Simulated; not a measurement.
A series of calculations on C4H10SSi

**1. Relaxation**

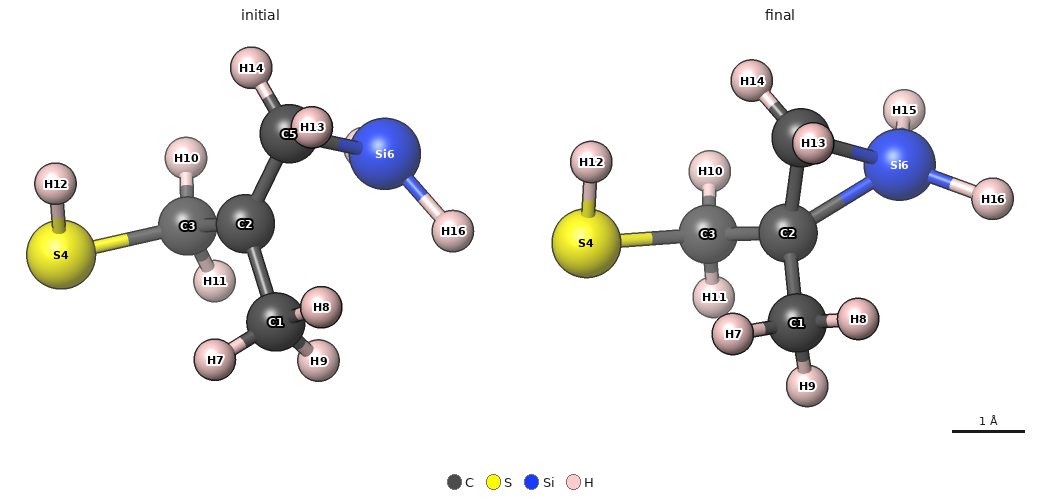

The structure of C4H10SSi before (left) and after (right) a relaxation, at one scale.

Style: ball-and-stick. Shown at a tilt.

The run was meant to prepare an end point of a later path (hydrogen shift) calculation, from a guessed geometry; whether the relaxed structure still is that end point isn't judged here.

The calculation used an electronic-structure code, RKS B3LYP-D4/6-31G*. Settings: no spin polarisation; force threshold 0.02 eV/Å; at most 50 steps.

### Describe what moved and what it gained.

H15 moves most after the best rigid fit: 0.61 Å. By element the largest moves are H 0.61 Å, C 0.46 Å, S 0.31 Å, Si 0.18 Å. Among the contacts that change: C2–Si6 2.296 → 1.886 Å, C5–Si6 1.787 → 1.869 Å, C2–C5 1.476 → 1.550 Å, C3–H11 1.131 → 1.094 Å. New bonds form, among them: C2–Si6 (2.30 → 1.89 Å). Among the angles between lasting bonds that change: C2–C5–Si6 88.9° → 66.2°, H13–C5–H14 103.6° → 112.4°, C1–C2–C5 122.6° → 115.6°. Over 10 accepted moves (11 points after the start) the energy falls by 135.6 kJ/mol. Largest force component: 3.7 eV/Å at the start, 0.014 eV/Å at the end. The line search rejected the trial step at point 7 of the run, counted from 0.

**2. Relaxation**

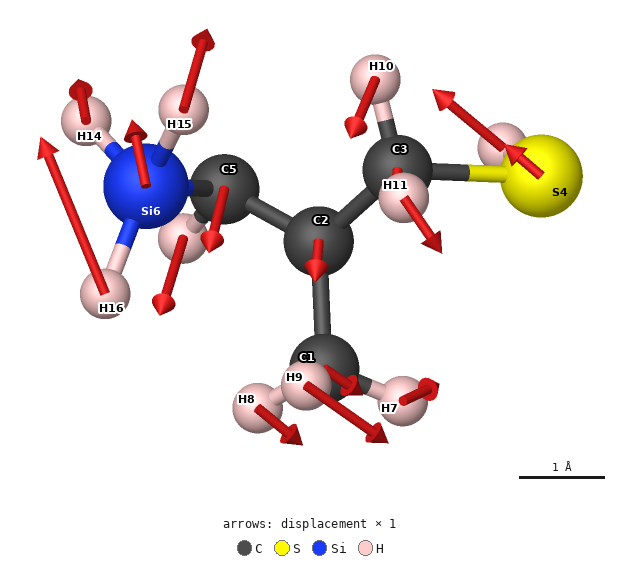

This is a relaxation of C4H10SSi. The starting structure is drawn; red arrows show the displacements, at their true length. The two geometries are superimposed by the best rigid fit.

A ball-and-stick model, seen face on.

The run was meant to prepare an end point of a later path (hydrogen shift) calculation, from a guessed geometry; whether the relaxed structure still is that end point isn't judged here.

These are results of RKS B3LYP-D4/6-31G* in the program, not measurements. Set-up: no spin polarisation; force threshold 0.02 eV/Å; at most 50 steps.

Atoms of which element are displaced furthest, and by how much?

Answer. Hydrogen: up to 2.03 Å, against 1.11 Å for carbon.

What did the optimiser do to the structure, and how much energy did it gain?

Answer. Over 19 geometry steps the energy falls by 4.131 eV. The largest force component goes from 4.1 to 0.0073 eV/Å. An H atom moves most after the best rigid fit: 2.03 Å. Largest moves by element: H 2.03 Å, C 1.11 Å, Si 0.91 Å, S 0.59 Å. Among the contacts that change: C–Si 2.296 → 2.919 Å, C–C 1.476 → 1.347 Å, C–Si 1.787 → 1.867 Å, H–Si 1.440 → 1.489 Å. Among the angles between lasting bonds that change: C–C–Si 88.9° → 129.9°, C–Si–H 71.7° → 109.2°, H–Si–H 124.0° → 107.4°. Cost: 37 s on 2 threads of AMD EPYC 9R45 96-Core Processor (Zen 5), with other jobs on the host, peak memory 0.33 GiB.

**3. Path**

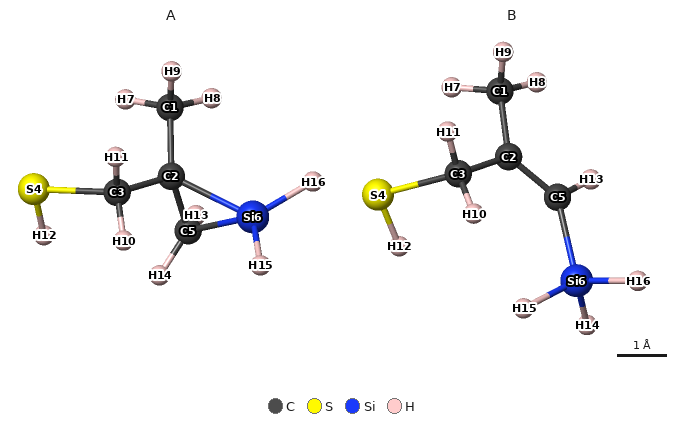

The two relaxed end points of a path for C$_{4}$H$_{10}$SSi. A ball-and-stick model, seen at a tilt.

Level of theory: RKS B3LYP-D4/6-31G* in the program.

Run with 7 movable images; climbing image; force threshold 0.05 eV/Å; iteration limit 60.

Start:
```xyz
16

C    -0.5377   -1.5632   -0.0423
C    -0.0365   -0.1422    0.1693
C     1.4661    0.0316    0.0704
S     2.1827   -0.3591   -1.6006
C    -0.8809    0.9718   -0.5002
Si   -0.9718    0.9754    1.3668
H    -0.2951   -1.9090   -1.0549
H    -1.6237   -1.6318    0.0865
H    -0.0743   -2.2546    0.6712
H     1.7771    1.0458    0.3386
H     1.9811   -0.6561    0.7482
H     1.4756    0.5685   -2.2821
H    -1.7354    0.6416   -1.0886
H    -0.3268    1.7746   -0.9872
H    -0.2415    2.0278    2.1081
H    -2.1819    0.4565    2.0415
```

End:
```xyz
16

C    -0.3468   -2.0287   -0.5185
C    -0.0842   -0.6352   -0.0059
C     1.3616   -0.3204    0.2799
S     2.3676   -0.0814   -1.2587
C    -1.0733    0.2621    0.1696
Si   -0.9905    2.0370    0.7420
H     0.2331   -2.2206   -1.4293
H    -1.4061   -2.1849   -0.7395
H    -0.0340   -2.7788    0.2208
H     1.4803    0.5588    0.9131
H     1.8498   -1.1628    0.7816
H     1.6624    0.9709   -1.7261
H    -2.0801   -0.0853   -0.0749
H    -1.7550    2.8943   -0.2058
H     0.4028    2.5535    0.8089
H    -1.6105    2.1989    2.0873
```

Predict the minimum-energy path and its barrier.

Answer. The energy climbs by 66.5 kcal/mol to image 3 and then falls by 79.3 kcal/mol, so the end point sits at −12.8 kcal/mol. Breaking: C2–Si6 (1.89 → 1.92 at the top → 2.92 Å), C5–H14 (1.09 → 1.70 at the top → 2.74 Å). Forming: Si6–H14 (2.57 → 1.53 at the top → 1.49 Å). The band is converged. At the top, the vibrational analysis gives one imaginary mode (783i cm⁻¹), as a transition state must have.

Energies of the converged images:

| image | path (Å) | E (kcal/mol) |
| --- | --- | --- |
| 0 | 0.00 | 0.0 |
| 1 | 0.68 | 4.9 |
| 2 | 1.36 | 38.0 |
| 3 | 2.03 | 66.5 |
| 4 | 3.12 | 35.1 |
| 5 | 4.21 | 6.3 |
| 6 | 5.29 | -6.8 |
| 7 | 6.38 | -12.0 |
| 8 | 7.46 | -12.8 |

The geometry at the top of the path:

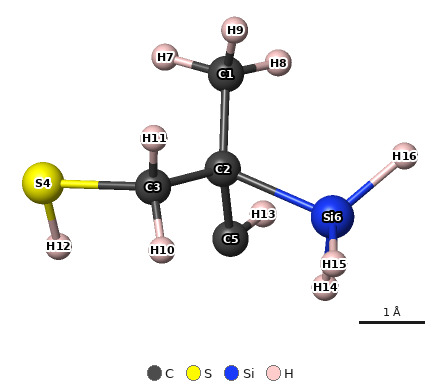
